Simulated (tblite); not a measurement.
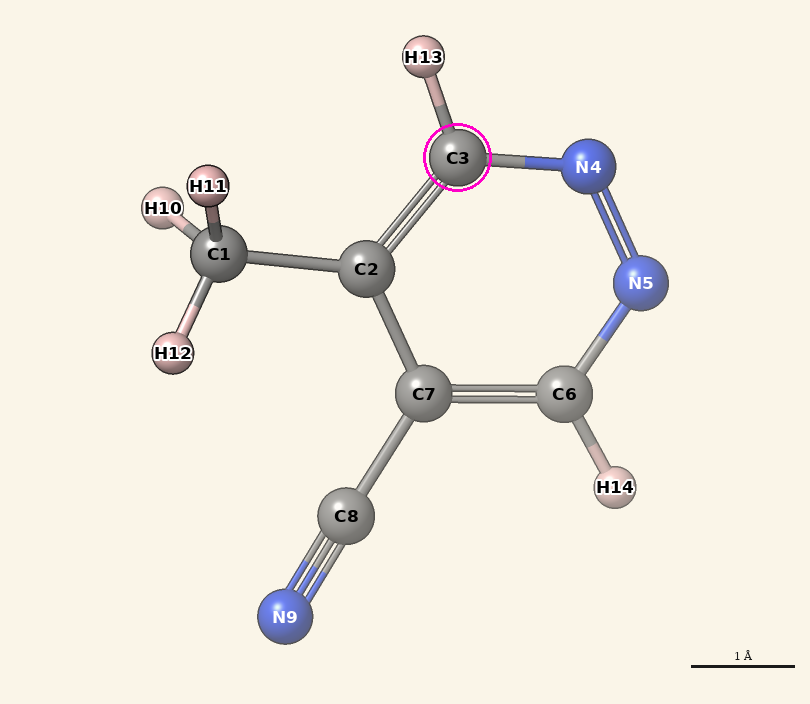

Orthographic view. Distant atoms are faded towards the background colour. The geometry was computed by an optimisation with GFN2-xTB. A GFN2-xTB frequency run at this geometry shows a minimum.

> Name the neighbours of the circled atom.

The circled atom is C3; it is bonded to C2, N4, H13.

> Which two atoms are farthest apart in space?

N9 and H13, 5.68 Å.

> What is the shortest path along bonds from the circled atom to H12?

C3–C2–C1–H12, 3 bonds; through space the two are 3.41 Å apart.

> Of C1 and H10, which is nearer the viewer?

C1; the bond to H10 points away from the viewer, so it looks shorter than its 1.09 Å.
